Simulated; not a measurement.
```
atom    x (Å)    y (Å)    z (Å)
  Mg  -0.2056  -1.3070  -0.5226
  Si   0.4883   1.8872  -0.2323
  Cl   0.3327  -0.7166  -2.5768
   H   0.0544   0.5862   0.3938
   N  -0.7227  -2.2321   1.0286
   H   0.4934   2.8468   0.8992
   H   1.8460   1.7093  -0.7856
   H  -0.5093   2.2708  -1.2515
   H  -0.8119  -1.8356   1.9518
   H  -0.9653  -3.2090   1.0952
```

The product side of a reaction path; geometry: PBE0-D4/def2-TZVP.

Method: RKS PBE0-D4/def2-TZVPP.

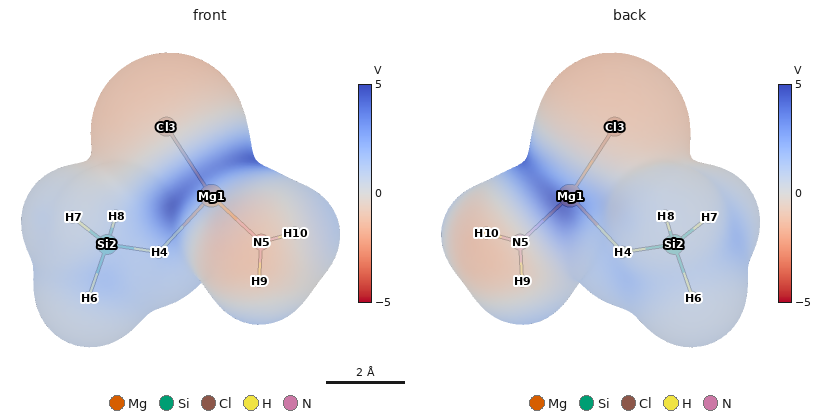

ClH6MgNSi. The electrostatic potential painted on the density surface at 0.002 e/bohr³, seen from the front and from behind; the colour scale runs from red (negative) to blue (positive).

Where is the surface potential most negative and most positive?

The most negative region (about −1.3 V) lies over N5, the most positive (about +4.4 V) over Mg1. N5 is a likely acceptor of a hydrogen bond.

The PBE0-D4/def2-TZVPP run behind this (10 atoms in its input) took 4.9 s of wall time on 4 threads of Intel Xeon at 2.5 GHz. The host was shared, so the time is rough. The program was a development build.
